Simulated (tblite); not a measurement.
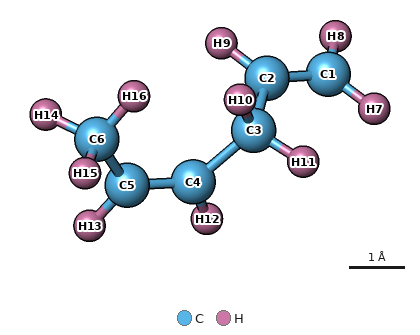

Fig. 1: The starting structure (ball-and-stick view, seen at a tilt; atoms are numbered from 1 in the order of the input).

## Molecular dynamics, with input and output: C₆H₁₀ (part 1 of 2)

- system: C₆H₁₀
- method: GFN2-xTB Langevin dynamics, gas phase (tblite 0.8.0)

## The input
```
{"job": {"kind": "md", "xc": "GFN2-xTB", "basis": "xTB", "temperature": 300, "steps": 2000, "every": 50}, "charge": 0, "multiplicity": 1}
C     -2.881236     0.329329    -0.587061
C     -1.711616     0.232287     0.015614
C     -0.399221     0.594741    -0.613160
C      0.470056    -0.624955    -0.722758
C      1.586554    -0.881490    -0.058683
C      2.267836    -0.015253     0.949907
H     -2.970235     0.699707    -1.595775
H     -3.801373     0.050350    -0.101899
H     -1.644293    -0.146648     1.027417
H      0.088360     1.362888    -0.010881
H     -0.573989     1.000612    -1.612720
H      0.094984    -1.364797    -1.418539
H      2.098878    -1.816364    -0.253638
H      2.430530    -0.578011     1.868826
H      3.245019     0.292376     0.576010
H      1.692147     0.874171     1.187239
```

The first line tells a small driver script what to run in tblite; the rest is the geometry in Å.

Machine: 1 CPU thread, shared host.

Command:
```bash
OMP_NUM_THREADS=1 python <driver script> task.json out
```

## Output
```
t/fs     T/K      E/eV
    0.0   244.0   -486.53182
   25.0    80.7   -486.11508
   50.0   229.5   -486.32782
   75.0   169.5   -486.12242
  100.0   250.9   -486.13032
  125.0   268.1   -486.18850
  150.0   262.9   -486.13618
  175.0   281.8   -486.03346
  200.0   329.3   -486.11381
  225.0   204.9   -485.91953
  250.0   276.4   -486.08850
  275.0   324.2   -485.98875
  300.0   292.5   -486.06485
  325.0   262.8   -486.00737
  350.0   276.6   -486.01407
  375.0   337.9   -486.00500
  400.0   275.0   -485.85859
  425.0   278.6   -485.95451
  450.0   304.7   -485.89047
  475.0   365.5   -485.85063
  500.0   328.3   -485.90852
  525.0   399.0   -486.12153
  550.0   386.0   -485.93134
  575.0   275.3   -485.77424
  600.0   318.4   -485.81697
  625.0   402.4   -485.85826
  650.0   388.3   -485.83596
  675.0   416.8   -486.00323
  700.0   335.9   -485.82622
  725.0   354.9   -485.91381
  750.0   347.1   -485.95646
  775.0   377.1   -485.83723
  800.0   373.9   -485.87082
  825.0   511.3   -486.02128
  850.0   360.3   -485.86410
  875.0   347.8   -485.74287
  900.0   428.0   -485.95918
  925.0   416.8   -486.08471
  950.0   327.9   -486.04836
  975.0   321.8   -486.05540
 1000.0   280.2   -485.93704
```

## Trajectory as extended XYZ (Å, eV, eV/Å), 29 of the 41 frames kept, from step=0 to step=40
```
16
Properties=species:S:1:pos:R:3:forces:R:3 step=0 time_fs=0.0 energy=-486.53182 temperature=244.0
C    -2.8812    0.3293   -0.5871   -0.0019  -0.0026  -0.0023
C    -1.7116    0.2323    0.0156   -0.0013   0.0006  -0.0018
C    -0.3992    0.5947   -0.6132    0.0005   0.0013   0.0004
C     0.4701   -0.6250   -0.7228   -0.0038  -0.0039   0.0024
C     1.5866   -0.8815   -0.0587    0.0037   0.0085  -0.0025
C     2.2678   -0.0153    0.9499   -0.0010   0.0007   0.0016
H    -2.9702    0.6997   -1.5958    0.0021  -0.0002  -0.0011
H    -3.8014    0.0504   -0.1019    0.0036  -0.0014   0.0066
H    -1.6443   -0.1466    1.0274    0.0022  -0.0016  -0.0025
H     0.0884    1.3629   -0.0109    0.0017   0.0048   0.0032
H    -0.5740    1.0006   -1.6127   -0.0008   0.0000  -0.0037
H     0.0950   -1.3648   -1.4185    0.0015  -0.0046  -0.0042
H     2.0989   -1.8164   -0.2536   -0.0063   0.0055   0.0029
H     2.4305   -0.5780    1.8688   -0.0018  -0.0003  -0.0011
H     3.2450    0.2924    0.5760   -0.0030  -0.0077  -0.0003
H     1.6921    0.8742    1.1872    0.0043   0.0008   0.0026
16
Properties=species:S:1:pos:R:3:forces:R:3 step=1 time_fs=25.0 energy=-486.11508 temperature=80.7
C    -2.9045    0.2240   -0.5680   -0.9923   1.4977  -2.0491
C    -1.7195    0.2783   -0.0163    0.4685   0.4692  -1.8284
C    -0.3963    0.5934   -0.6590    0.0548  -0.7505  -0.4724
C     0.4530   -0.6579   -0.6907   -0.3558  -0.6894   0.0072
C     1.5896   -0.9235   -0.0570   -1.2388  -0.7823  -0.6442
C     2.2421   -0.0698    0.9297   -1.1590   1.3772   0.9860
H    -3.0871    0.6405   -1.6186    0.3860  -0.9595   1.3682
H    -3.8212    0.0508   -0.0278    0.1792  -0.2334   0.0747
H    -1.6180    0.0409    0.9699    0.2479  -0.7632   2.5069
H     0.0863    1.3772   -0.0850    0.0794   0.1856  -0.1420
H    -0.4819    0.8436   -1.7245   -0.3022   0.4601   0.3007
H     0.0050   -1.4683   -1.2909    0.2960   0.5750   0.0870
H     2.0321   -1.9022   -0.2567    0.0855   0.3172   0.1987
H     2.4368   -0.6238    1.8374    0.0812  -0.1304   0.2430
H     3.1645    0.2359    0.5124    1.0267   0.6903  -0.1217
H     1.5848    0.8335    1.2179    1.1429  -1.2636  -0.5146
16
Properties=species:S:1:pos:R:3:forces:R:3 step=3 time_fs=75.0 energy=-486.12242 temperature=169.5
C    -3.0296    0.4308   -0.5196   -0.0241  -1.3666  -0.1648
C    -1.8622    0.2660    0.0852   -0.4649   0.0524   1.6208
C    -0.5697    0.4384   -0.6335    1.0091  -0.7048   0.8353
C     0.3211   -0.7962   -0.5987   -1.5609   0.5382  -0.3853
C     1.4054   -0.9930    0.0906    1.7564  -1.0353   0.4570
C     2.0701   -0.0509    1.0335    1.0432   0.2992   0.0216
H    -3.1191    0.3999   -1.5980    0.1842   0.5732   0.0546
H    -3.9596    0.1962   -0.0329   -0.0870   0.3422   0.2767
H    -1.8575    0.0767    1.2300    0.2524   0.4352  -1.9452
H    -0.0007    1.2873   -0.2258   -0.2989  -0.0925  -0.2522
H    -0.7530    0.5112   -1.6805   -0.3478   0.8136  -0.7733
H    -0.0343   -1.5610   -1.2713   -0.0011  -0.2152   0.0093
H     1.9260   -1.9505   -0.1053   -0.1137   0.5875   0.3500
H     2.4882   -0.5056    1.9410   -0.0383  -0.3363  -0.4768
H     2.9056    0.5218    0.5501   -0.6052  -0.6185   0.1991
H     1.3768    0.6681    1.3930   -0.7036   0.7277   0.1731
16
Properties=species:S:1:pos:R:3:forces:R:3 step=4 time_fs=100.0 energy=-486.13032 temperature=250.9
C    -3.1164    0.5247   -0.4731    0.0698   1.0971  -0.7591
C    -1.9050    0.2934    0.0321   -1.0261  -0.4341   0.3683
C    -0.5801    0.4045   -0.6503    0.4548  -1.0446   0.4871
C     0.2006   -0.8926   -0.5260    0.0797   0.1502   0.6226
C     1.3075   -0.9972    0.2209   -0.9578  -0.1584  -0.6260
C     1.9715   -0.0275    1.1355    0.5827   0.8698   0.0847
H    -3.2347    0.9105   -1.5230    0.1349  -0.4202   1.1597
H    -4.0384    0.5854    0.1344    0.8163  -0.4944  -0.4907
H    -1.8872   -0.1496    1.0345    0.2640   0.4280  -0.1566
H     0.0695    1.1388   -0.1291   -0.7212   0.0513  -0.7008
H    -0.7104    0.5358   -1.7146   -0.0253   0.7410  -0.2037
H    -0.2088   -1.7948   -1.0268    0.3956   0.8564   0.2547
H     1.7172   -1.9690    0.1581    0.8506  -0.8197   0.2884
H     2.4641   -0.5281    1.9790   -0.1767  -0.1354  -0.3398
H     2.7812    0.5972    0.6532   -0.8798  -0.6598   0.1864
H     1.2417    0.6600    1.5767    0.1384  -0.0273  -0.1751
16
Properties=species:S:1:pos:R:3:forces:R:3 step=6 time_fs=150.0 energy=-486.13618 temperature=262.9
C    -3.0437    0.6928   -0.6034   -1.0236  -0.1935  -1.3699
C    -2.0187    0.2157    0.0409    1.3808  -0.0479   0.9505
C    -0.6138    0.2965   -0.4779    0.8635   0.4547  -1.3389
C     0.0846   -1.0424   -0.2429   -1.4892   1.6909  -0.7287
C     1.1212   -1.1979    0.5242    1.2975  -0.0599   0.9471
C     1.8726   -0.0422    1.1767    0.6233  -1.3417   0.0551
H    -2.9154    1.1653   -1.5743    0.0488  -0.0433   0.1738
H    -4.0652    0.4186   -0.4069   -0.0859   0.4045   0.5400
H    -2.0847   -0.2266    1.0323   -0.2235  -0.1184  -0.2353
H     0.0158    1.1376   -0.1020   -0.7091  -0.5831   0.1980
H    -0.6661    0.5209   -1.5900    0.0228  -0.4425   0.9274
H    -0.4165   -1.8356   -0.7366   -0.2541  -0.7409  -0.1407
H     1.4569   -2.2350    0.7258    0.1699   0.9010  -0.1239
H     2.3795   -0.4803    2.0373   -0.1257   0.3372   0.2591
H     2.6786    0.3438    0.5514   -0.1088  -0.1706  -0.3345
H     1.2768    0.8073    1.4564   -0.3866  -0.0465   0.2209
16
Properties=species:S:1:pos:R:3:forces:R:3 step=7 time_fs=175.0 energy=-486.03346 temperature=281.8
C    -3.0436    0.7226   -0.6908    0.2645   0.9681  -0.9180
C    -2.0330    0.2828    0.0411   -1.8118  -0.8442   1.2932
C    -0.6415    0.1824   -0.3884    0.8674   1.5929  -0.4385
C     0.0277   -1.1122   -0.1593   -0.1267   0.4473   0.1516
C     1.1344   -1.2517    0.5533    0.6439  -1.0723  -0.5008
C     1.9462   -0.1502    1.2290    0.4236  -0.4275  -1.4853
H    -2.8593    1.0255   -1.7610   -0.3057  -0.2650   1.2741
H    -3.9988    1.0263   -0.2629    0.2514  -0.5749  -0.3145
H    -2.2587   -0.1010    1.0934    0.4681   0.7184  -1.2934
H    -0.1510    1.0075    0.1500    0.2435  -0.2220   0.2395
H    -0.4894    0.5036   -1.4367   -0.4366  -0.4153   0.0299
H    -0.5349   -1.8842   -0.6609    0.4440  -0.5318   0.1913
H     1.5591   -2.3025    0.4943   -0.1358   1.4083   0.6314
H     2.4317   -0.5749    2.0828    0.1245  -0.0742   0.6132
H     2.7874    0.1694    0.5359   -0.9659  -0.2825   0.5914
H     1.3748    0.7422    1.4978    0.0515  -0.4254  -0.0652
16
Properties=species:S:1:pos:R:3:forces:R:3 step=9 time_fs=225.0 energy=-485.91953 temperature=204.9
C    -3.1090    0.6684   -0.7255   -0.3181  -0.9009  -0.5063
C    -2.1915    0.2158    0.1009    1.8872   0.9558  -3.2057
C    -0.7108    0.1603   -0.3777   -1.5777  -0.5239   1.3405
C    -0.0871   -1.1591    0.0952   -0.3038   2.3139  -1.4727
C     1.1133   -1.2394    0.6267   -0.0098  -2.2333   0.3153
C     2.0922   -0.3278    1.2383   -0.8300   0.7247   0.3967
H    -2.9362    0.8088   -1.7695    0.4791   0.2950  -0.3800
H    -4.1499    0.6094   -0.5458   -0.7577   0.3277   0.6827
H    -2.3827    0.0526    1.0811   -0.3870  -0.6488   2.6003
H    -0.2544    1.0586    0.0043    0.5863   0.1003   0.5222
H    -0.6876    0.2871   -1.4505   -0.0154  -0.4428  -0.3596
H    -0.6146   -2.0055   -0.3168    0.1198  -0.1572   0.3142
H     1.4090   -2.2748    0.7378    0.3535  -0.3746   0.1433
H     2.4423   -0.7381    2.1958   -0.2803   0.2377  -0.1698
H     2.9634   -0.2695    0.6060    0.1765   0.4277  -0.2509
H     1.5575    0.6271    1.3830    0.8774  -0.1011   0.0297
16
Properties=species:S:1:pos:R:3:forces:R:3 step=10 time_fs=250.0 energy=-486.08850 temperature=276.4
C    -3.2117    0.5963   -0.6870    1.7922   0.3103  -0.4167
C    -2.1905    0.2270    0.0867    0.3503   0.2580  -0.5760
C    -0.7052    0.2537   -0.3453   -1.1599   0.5621   0.3137
C    -0.1783   -1.0848    0.0895    2.6486   2.3826   1.1950
C     0.9250   -1.3180    0.8301   -1.1231  -1.0652  -1.5833
C     2.0088   -0.3895    1.2170   -1.0668  -0.3448   0.7249
H    -3.0635    1.0228   -1.7055   -0.1174  -0.4988   0.9972
H    -4.1854    0.5768   -0.3040   -1.1110  -0.0654   0.1811
H    -2.3560   -0.1840    1.0994    0.0594   0.3784  -0.6804
H    -0.2294    1.1373    0.1452   -0.1440  -0.7276  -0.2467
H    -0.6382    0.4189   -1.4455   -0.0260  -0.2674   0.6765
H    -0.8446   -1.8243   -0.1243   -1.3154  -2.0521  -0.5452
H     1.1152   -2.3699    0.9758    0.1259  -0.2253   0.4283
H     2.2191   -0.5328    2.2799    0.1477   0.1298  -0.1098
H     2.8964   -0.5661    0.6495    0.4550   0.0771  -0.3396
H     1.5548    0.5578    1.0513    0.4845   1.1482  -0.0190
16
Properties=species:S:1:pos:R:3:forces:R:3 step=11 time_fs=275.0 energy=-485.98875 temperature=324.2
C    -3.2173    0.5784   -0.6068   -0.9652   0.0980   1.0875
C    -2.1698    0.1995    0.0823    0.2628  -0.3395   1.8677
C    -0.6899    0.2637   -0.2142   -0.7209   1.9764  -0.6443
C    -0.2137   -1.0871    0.1152   -1.3779  -0.7813  -0.1448
C     0.7953   -1.3709    0.9019    0.6970  -0.4037  -0.3152
C     1.9141   -0.4157    1.2249    0.3467  -1.4121  -0.7000
H    -3.1140    1.1244   -1.5012   -0.1663   0.1873  -0.9207
H    -4.2200    0.4773   -0.1337    0.8354   0.1043  -0.7805
H    -2.3550   -0.2339    1.1072    0.1949   0.2860  -1.0580
H    -0.2812    1.1175    0.4429   -0.2328  -1.2781  -0.9698
H    -0.5396    0.5189   -1.3015   -0.0026  -0.0851   0.9183
H    -1.0092   -1.8329   -0.1805    1.2394   0.4201   0.3955
H     0.9419   -2.4051    1.1864    0.1738   0.0381   0.1379
H     1.9084   -0.2916    2.2973    0.4578   0.3101   0.1408
H     2.8497   -0.9448    0.8589   -0.7900   0.8173   0.7233
H     1.8059    0.5092    0.6708    0.0478   0.0621   0.2625
16
Properties=species:S:1:pos:R:3:forces:R:3 step=13 time_fs=325.0 energy=-486.00737 temperature=262.8
C    -3.3664    0.6545   -0.4810    0.6690   0.0132  -0.6363
C    -2.3576    0.4178    0.3535   -1.2162  -0.1152  -0.6567
C    -0.9872    0.1998   -0.0656    1.6288  -0.6785  -1.0888
C    -0.3949   -1.1677    0.2346   -0.4752  -0.4838   0.2194
C     0.7828   -1.5265    0.7572   -0.8278   0.8602  -0.2237
C     1.8166   -0.5786    1.3325   -1.0864  -0.9756  -0.4782
H    -3.1232    0.6374   -1.5814   -0.6289   0.2921   1.2541
H    -4.3748    0.9073   -0.1522    0.4702  -0.3272  -0.2793
H    -2.4615    0.2703    1.3777   -0.7157   0.1715   1.6814
H    -0.2801    0.8389    0.4181    0.1632   1.0999   0.2847
H    -1.0182    0.4317   -1.1435    0.7195  -0.3956   0.0426
H    -1.1214   -1.9561    0.1171   -0.0183  -0.3118  -0.5423
H     0.9904   -2.5870    0.8291   -0.0200   0.1329   0.1842
H     1.4084   -0.2122    2.2720    0.2787   0.2242  -0.0236
H     2.6759   -1.1826    1.4901    0.9257  -0.0577   0.3843
H     2.0309    0.2068    0.6383    0.1334   0.5513  -0.1217
16
Properties=species:S:1:pos:R:3:forces:R:3 step=14 time_fs=350.0 energy=-486.01407 temperature=276.6
C    -3.4848    0.6925   -0.3295    0.3964  -0.3515   0.6176
C    -2.4371    0.5093    0.4636    0.5620   0.0098   1.8359
C    -1.0202    0.2079    0.0086   -1.1530  -1.0823  -0.3886
C    -0.5579   -1.2214    0.2850    1.4101   1.1731   0.2754
C     0.6181   -1.5664    0.8389   -0.4167   0.2869  -0.3039
C     1.7144   -0.6251    1.3529   -1.7920  -0.8008   0.1202
H    -3.3563    0.5776   -1.3975   -0.2915   0.1882   0.0837
H    -4.4778    0.8673    0.0876    0.4473  -0.0203  -0.3840
H    -2.4979    0.5597    1.5803   -0.3826   0.0474  -0.9854
H    -0.2222    0.7825    0.4290   -0.1710   1.0221   0.1535
H    -1.2012    0.3836   -1.0548    1.1595  -0.2759  -0.3300
H    -1.1384   -1.9836   -0.1277   -0.9578  -0.9723  -0.4144
H     0.8746   -2.6279    0.7833   -0.0734   0.3534   0.3864
H     1.4716   -0.1601    2.3197   -0.0737  -0.1495  -0.3972
H     2.6066   -1.1871    1.4616    0.8129  -0.2912   0.0531
H     1.7923    0.1061    0.5866    0.5234   0.8627  -0.3223
16
Properties=species:S:1:pos:R:3:forces:R:3 step=16 time_fs=400.0 energy=-485.85859 temperature=275.0
C    -3.5537    0.5351   -0.0466   -0.2608   1.0023   0.4898
C    -2.4168    0.4459    0.6363   -1.6431   0.3156  -1.5909
C    -1.1129    0.2102    0.0537    2.3164   1.1341   0.5700
C    -0.7753   -1.1621    0.5119   -0.6873  -2.2473   0.0076
C     0.3500   -1.6385    1.0441   -1.2051   0.2871  -1.3055
C     1.5078   -0.7809    1.2968    1.8055  -0.6284   0.7987
H    -3.5596    0.8539   -1.0976   -0.1254  -0.7289   0.5520
H    -4.5004    0.5671    0.5157    0.4817   0.0553  -0.6229
H    -2.3812    0.3356    1.6666   -0.3825  -0.2100   1.7709
H    -0.3740    1.0412    0.4130   -0.9165  -1.4774  -0.5545
H    -1.0729    0.1336   -1.0176   -0.2401   0.4893  -0.6415
H    -1.6493   -1.9091    0.3185    1.5295   1.2421   0.2475
H     0.4937   -2.7015    1.0750   -0.1063  -0.2074   0.5474
H     1.4593   -0.3423    2.2876   -0.1912   0.3619   0.1349
H     2.4132   -1.4200    1.3454   -0.2671   0.3517  -0.2146
H     1.6762   -0.0173    0.5584   -0.1078   0.2600  -0.1891
16
Properties=species:S:1:pos:R:3:forces:R:3 step=17 time_fs=425.0 energy=-485.95451 temperature=278.6
C    -3.6376    0.5226   -0.0308   -2.0101  -0.3137   0.7815
C    -2.5450    0.5144    0.6871    1.2070  -0.4931  -0.6694
C    -1.1737    0.1618    0.1294    0.1978   1.3647   0.2202
C    -0.7873   -1.2405    0.4279   -1.0302   0.0291   1.6449
C     0.2890   -1.6595    1.0688    0.4350  -1.1163   0.4746
C     1.5557   -0.8931    1.3059   -1.4420   1.8502   0.6212
H    -3.6750    0.1330   -1.0351    0.0595   0.3094  -0.0445
H    -4.6394    0.7270    0.4529    1.2377  -0.0693  -0.7369
H    -2.4551    0.7780    1.7208   -0.4563   0.1639   0.3102
H    -0.5688    0.9898    0.5386    0.5972  -0.7457   0.1460
H    -1.0563    0.2645   -0.9250   -0.6053   0.2689  -1.1494
H    -1.7054   -1.8417    0.4214    0.6239  -0.2762  -0.2555
H     0.2994   -2.6977    1.4838    0.0621   0.7969  -0.6239
H     1.4767   -0.3226    2.2910   -0.0116  -0.4587  -1.1794
H     2.3905   -1.5038    1.4043    1.2905  -1.2252   0.0690
H     1.7431   -0.1816    0.4889   -0.1551  -0.0849   0.3915
16
Properties=species:S:1:pos:R:3:forces:R:3 step=19 time_fs=475.0 energy=-485.85063 temperature=365.5
C    -3.6560    0.3138   -0.0461    0.3438   0.8050   0.1002
C    -2.5628    0.6072    0.6762    0.3327  -1.0413  -1.6671
C    -1.1773    0.1161    0.1445   -0.7306   0.6710   0.1582
C    -0.9314   -1.3144    0.6264    2.2194   1.2573  -0.4895
C     0.2916   -1.7713    0.9533   -1.3764  -0.8564   0.0468
C     1.5274   -1.0140    1.2488    0.8553  -0.4836  -0.0314
H    -3.7449   -0.2244   -1.0246    0.6122   0.6078   1.2336
H    -4.5545    0.8245    0.2515   -0.5045  -0.3951   0.1166
H    -2.6127    1.1288    1.6659    0.1432  -0.5396  -1.2621
H    -0.4691    0.8903    0.4820    0.2023  -0.7153   0.3214
H    -1.0444    0.1898   -1.0100   -0.8351  -0.4417   1.6740
H    -1.7230   -2.0119    0.5328   -0.6060  -0.2029  -0.1944
H     0.3556   -2.8549    1.0723    0.0877   0.2025   0.2138
H     1.2609   -0.1457    1.8083    0.0152   0.5868   0.6023
H     2.3067   -1.6171    1.8038   -1.0101   0.6049  -0.6097
H     1.9705   -0.6472    0.3289    0.2511  -0.0594  -0.2126
16
Properties=species:S:1:pos:R:3:forces:R:3 step=20 time_fs=500.0 energy=-485.90852 temperature=328.3
C    -3.6601    0.3415   -0.0269   -0.6696   0.3896   1.4135
C    -2.5489    0.5728    0.6808    0.1553  -1.2271  -2.0454
C    -1.1470    0.0995    0.2428    0.1006   2.9859  -0.5758
C    -0.9037   -1.3363    0.4280   -0.2171  -1.2334   1.6338
C     0.2443   -1.7989    0.9508   -2.1988  -1.4795  -0.7166
C     1.4614   -1.0628    1.2262    1.8908  -0.6077  -0.3567
H    -3.7758   -0.1081   -1.0098    0.3511   0.0668   0.4900
H    -4.6144    0.5957    0.5172    0.8826  -0.1420  -1.0499
H    -2.6584    1.0965    1.5931    0.2360   0.1409   0.7673
H    -0.3777    0.7643    0.7970   -0.9677  -1.1961  -0.5322
H    -0.9714    0.4170   -0.8472   -0.4354  -0.5953   1.0749
H    -1.7860   -2.0504    0.4594    1.0583   1.0998  -0.6003
H     0.2660   -2.8976    1.0710    0.2343   0.6337   0.1297
H     1.3577   -0.2152    1.8695   -0.2475   0.4594   0.3401
H     2.1982   -1.7615    1.6648   -0.2333   0.4510   0.0053
H     1.9012   -0.7363    0.2807    0.0604   0.2539   0.0221
```

Run time: the tblite run behind this (16 atoms in its input) took 15 s (wall time) on one thread of Intel Xeon at 2.7 GHz, with a peak memory of 0.18 GiB. The machine was shared with other jobs.
